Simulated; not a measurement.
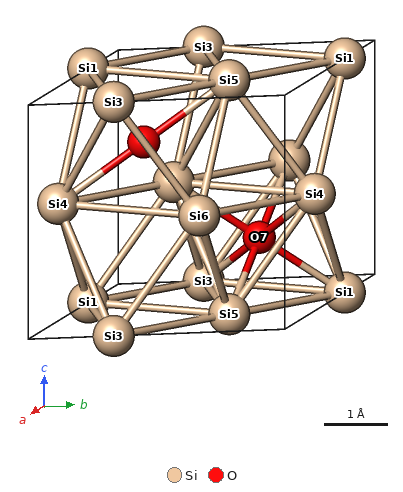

*The structure as given in the input (ball-and-stick view of the cell of the calculation, seen slightly off an axis; atoms are numbered from 1 in the order of the input).*

## Run report: Si₃O, single-point calculation

System: Si₃O (P6₃22, 8 atoms in the cell).
Method: DFT PBEsol, scalar-relativistic, plane waves, PAW, no spin polarisation.

Figures and captions count atoms from 1; the log counts them from 0 in places.

### Input file
```yaml
crystal:
  lattice:
    - [4.1572989477, 0.0, 0.0]
    - [-2.0786494738, 3.6003264998, 0.0]
    - [0.0, 0.0, 3.8374263959]
  atoms:
    - { symbol: Si, position: [0.3332999999, 0.0, 0.0] }
    - { symbol: Si, position: [0.3332999999, 0.3332999999, 0.5] }
    - { symbol: Si, position: [0.0, 0.3332999999, 0.0] }
    - { symbol: Si, position: [0.6667000001, 0.0, 0.5] }
    - { symbol: Si, position: [0.6667000001, 0.6667000001, 0.0] }
    - { symbol: Si, position: [0.0, 0.6667000001, 0.5] }
    - { symbol: O, position: [0.3333333333, 0.6666666667, 0.25] }
    - { symbol: O, position: [0.6666666667, 0.3333333333, 0.75] }
basis:
  ecutwfc: 420
kpoints:
  mp_grid: { grid: [6, 6, 6] }
hamiltonian:
  xc: pbesol
scf:
  occupations: { method: gaussian, width: 0.1 }
output:
  forces: true
  stress: true
  eigenvalues: true
```

Launched with:
```bash
dft run input.yaml --threads 2 --pin off --max-ram 7168MiB --backend cpu --events-out ev --progress --plain --runs-dir out
```

### The program's output
```
Engine: dft, x86_64-unknown-linux-gnu
Pseudopotentials: kind: paw
Pseudopotential: Si, paw, valence charge 4, recommended cutoff 420 eV (normal), Si.paw
Pseudopotential: O, paw, valence charge 6, recommended cutoff 420 eV (normal), O.paw
Functional definition: PBEsol
  exchange = pbesol_x
  correlation = pbesol_c
Crystal: 8 atoms, lattice volume = 57.437 Å³
Basis set: ecut = 420 eV, 1147 PW (Γ), exchange–correlation on 60×60×54 points (8 copies of the dense FFT grid, shifted against one another)
Bands: 26, of which v1, the nominal top of the filled ones, is band 18 counted from 1 (17 counted from 0)
Symmetry: 12 space group operations
Space group: P6322 (ITA 182), of the structure as read, at distance tolerance 3.9e-5 Å
k-points: 28 of 216 (time reversal used)
Non-local potential: Si, projectors of the file, l = 0: 2, l = 1: 2, l = 2: 2
Non-local potential: O, projectors of the file, l = 0: 2, l = 1: 2, l = 2: 1
PAW form: soft (Blöchl's): semilocal exchange-correlation on the pseudo side does not see the compensation charge
PAW frozen core: Si, regenerated for the run's functional, and the local potential with it (the file was generated under x = pbe(κ = 0.804, μ = 0.2195149727645171), c = pbe(β = 0.06672455060314922))
PAW frozen core: O, regenerated for the run's functional, and the local potential with it (the file was generated under x = pbe(κ = 0.804, μ = 0.2195149727645171), c = pbe(β = 0.06672455060314922))
PAW one-centre angular grid: Si, 110 points (default); XC on 64 Gauss nodes
PAW one-centre angular grid: O, 110 points (default); XC on 64 Gauss nodes
Initial density: superposition of atomic densities (neutral atoms: chi_scale 0, normalization atom), corrected by the library's trained network
Initial wavefunctions: pseudopotential atomic-orbital guess
Functional: x = pbesol(κ = 0.804, μ = 0.12345679012345678), c = pbesol(β = 0.046)
SCF iter   1: F=—  HF=-4823.412870 eV  |F-HF|=—  |Δ(HF+E_count)|=         —  Δρ=3.32e-2  dr2=5.46e-1  ethr=1.77e-3  ⟨swp⟩=7.8  Hψ=4429  notcnv=0  defer=4
preconditioner: auto → Kerker (q_TF=auto, 2.524 Å⁻¹)  [metal: Δε(μ)=0.034 eV  Ē_g=13.249 eV  σ=0.100 eV  W_gap=0.19  n_scr=20 (ndim 8)  ℏωp=27.7 eV  f_vac=0.000  D(μ)=2.72/eV (n_scr^D=20)]
SCF iter   2: F=—  HF=-4823.265562 eV  |F-HF|=—  |Δ(HF+E_count)|=   1.47e-1  Δρ=1.64e-2  dr2=1.12e-1  ethr=1.52e-3  ⟨swp⟩=2.9  Hψ=1455  notcnv=0  defer=64
SCF iter   3: F=—  HF=-4823.227277 eV  |F-HF|=—  |Δ(HF+E_count)|=   3.83e-2  Δρ=5.49e-3  dr2=1.34e-2  ethr=3.11e-4  ⟨swp⟩=1.0  Hψ=658  notcnv=0  defer=68
SCF iter   4: F=—  HF=-4823.221966 eV  |F-HF|=—  |Δ(HF+E_count)|=   5.31e-3  Δρ=4.74e-4  dr2=6.92e-5  ethr=3.72e-5  ⟨swp⟩=2.6  Hψ=1138  notcnv=0  defer=68
SCF iter   5: F=—  HF=-4823.221980 eV  |F-HF|=—  |Δ(HF+E_count)|=   1.44e-5  Δρ=9.14e-5  dr2=2.34e-6  ethr=1.92e-7  ⟨swp⟩=2.0  Hψ=1128  notcnv=0  defer=68
SCF iter   6: F=-4823.221980 eV  HF=-4823.221980 eV  |F-HF|=8.90e-9  |Δ(HF+E_count)|=   7.04e-7  Δρ=6.85e-6  dr2=1.75e-8  ethr=2.78e-10  ⟨swp⟩=9.2  Hψ=3982  notcnv=0
SCF 1 converged in 6 iterations: F = -4823.221980 eV  dr2 = 1.75e-8
  greatest PAW one-centre occupation: 0.903 electrons in one spin orbital (limit 2), on the O atom at site 6 (counted from 0), in its partial waves of l = 0
```

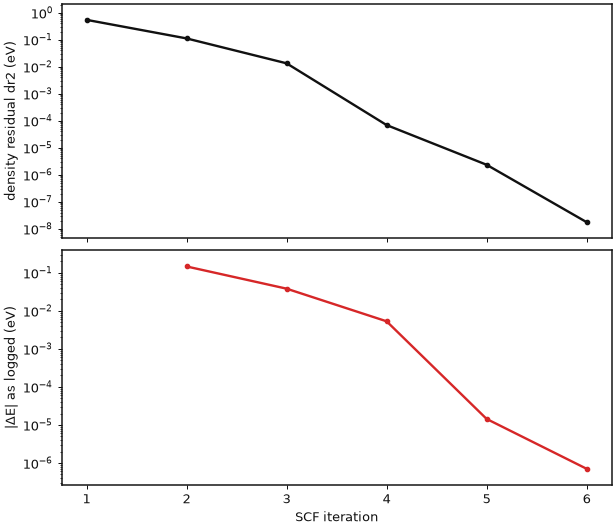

*Convergence of the self-consistent field: density residual dr2 and size of the energy change against the SCF iteration.*

The residual falls at every step.

```
SCF converged after 6 iterations
Free energy (F): -4823.221980 eV
Harris-Foulkes:  -4823.221980 eV  (|F-HF|=8.90e-9)
Internal energy: -4823.207115 eV  (E = F + TS)
E sigma→0 (E₀):  -4823.214547 eV
Entropy (-TS):   -0.014865 eV (-1.858 meV/atom)
Fermi energy:    21.561151 eV
--- Per-component energies (eV) ---
  E_band       = 339.374630
  E_kinetic    = 741.772432
  E_local      = -675.812561  (includes V_loc(G=0)·N_el)
  E_nonlocal   = 264.606791
  E_hartree    = 317.537579
  E_xc         = -522.164145
  E_vxc        = -530.834221  (∫ρ·V_xc dr)
  E_paw        = -3306.673421  (= ΣΔE_a)
  E_vpaw       = -95.440832  (= ΣTr[D̂ρ^β])
  E_aug_tail   = 0.005308  (compensation charges beyond the density's cutoff)
  E_ewald      = -1642.739038
  E_core_change = 0.259940  (= ΣΔE_core)
  E_smearing   = -0.014865  (= −TS)
  E_closure    = -0.000000  (closes the sum)
  Σ components = -4823.221980   (vs F -4823.221980, Δ=0.00e0)
--- Forces (eV/Å), atoms counted from 1 ---
  atom   1  Si    -5.83248068     0.00000000     0.00000000
  atom   2  Si    -2.91624034    -5.05107643    -0.00000000
  atom   3  Si     2.91624034    -5.05107643    -0.00000000
  atom   4  Si     5.83248068    -0.00000000    -0.00000000
  atom   5  Si     2.91624034     5.05107643     0.00000000
  atom   6  Si    -2.91624034     5.05107643     0.00000000
  atom   7  O      0.00000000    -0.00000000    -0.00000000
  atom   8  O      0.00000000     0.00000000    -0.00000000
  max |Σ_I F_I| component: 8.79e-16 eV/Å
--- Stress (GPa, compression-positive) ---
      213.399342       0.000000      -0.000000
        0.000000     213.399342       0.000000
       -0.000000       0.000000     175.627518
  P = ⅓ Tr σ = 200.8087 GPa (2008.087 kbar)
--- Band table (eV; the first three rows and the last of 28) ---
  k-point 0: bands = ["-9.0175", "-7.5833", "4.3213", "4.4695", "4.4695", "5.7540", "5.7540", "6.5800", "6.6826", "10.7581", "13.7531", "13.7531", "14.9364", "17.0868", "17.0868", "17.1566", "20.0256", "21.9347", "21.9347", "22.5732", "22.5732", "25.1864", "25.1864", "26.1319", "26.1319", "26.8485"]
  k-point 1: bands = ["-8.9161", "-7.6680", "4.0977", "4.5173", "4.6432", "5.4643", "5.6018", "5.8269", "7.8230", "11.2074", "13.0982", "14.3648", "15.4772", "15.6140", "16.2260", "17.5115", "21.0201", "21.3264", "21.4944", "22.8757", "25.0316", "25.5089", "25.6658", "26.2310", "26.3952", "27.0194"]
  k-point 2: bands = ["-8.6398", "-7.9124", "3.8084", "4.4907", "4.7494", "5.0028", "5.3765", "5.7375", "9.0221", "11.3173", "12.7846", "14.1451", "14.8620", "16.2242", "16.5556", "16.7673", "20.7699", "21.1916", "22.5089", "23.3311", "24.0282", "24.6393", "26.4188", "27.9361", "28.1614", "28.6643"]
  k-point 27: bands = ["-8.1368", "-8.1368", "2.8320", "2.8320", "4.0709", "4.0709", "6.5606", "6.5606", "11.4066", "11.4066", "13.6795", "13.6795", "15.2044", "15.2044", "20.0963", "20.0963", "20.3634", "20.3634", "22.8714", "22.8714", "24.8511", "24.8511", "25.6733", "25.6733", "26.7437", "26.7437"]
```

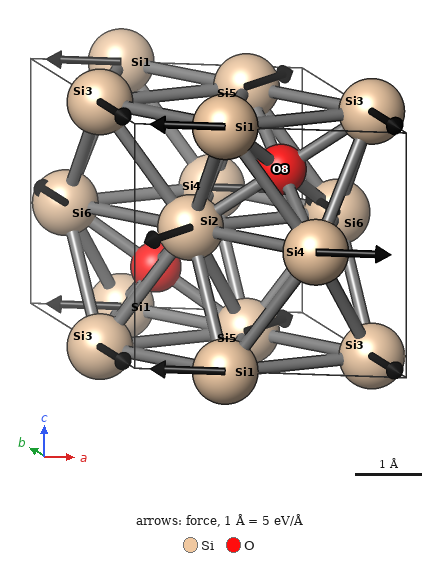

*Forces on the atoms as black arrows (ball-and-stick view of the cell of the calculation, seen at an oblique angle; atoms are numbered from 1 in the order of the input).*

The largest act on all 6 Si atoms (5.83 eV/Å). The geometry is not a stationary point of this energy.

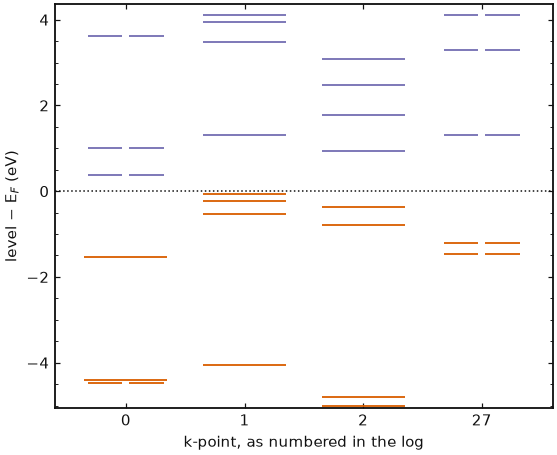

*Kohn–Sham levels near the Fermi level (dotted) at the few k-points that the log prints; levels within 0.02 eV of each other stand side by side.*

The system is metallic on the full mesh.

### Results in brief

```csv
quantity,value
outcome,converged
space group (tolerance 0.01 Å),P6₃22 (182)
electrons treated,36
free energy,−4823.2220 eV
Fermi energy,21.561 eV
gap on the k-point mesh,none (metallic)
pressure,200.81 GPa
largest force (length of the vector),5.832 eV/Å
hardware,"2 threads of Intel Xeon (Granite Rapids), 32 GiB of memory available, shared host"
wall time,1.2 s (CPU time 2.3 s)
peak memory,0.35 GiB
```

The cell is under a pressure of 201 GPa at this level, so it is not at its equilibrium volume.
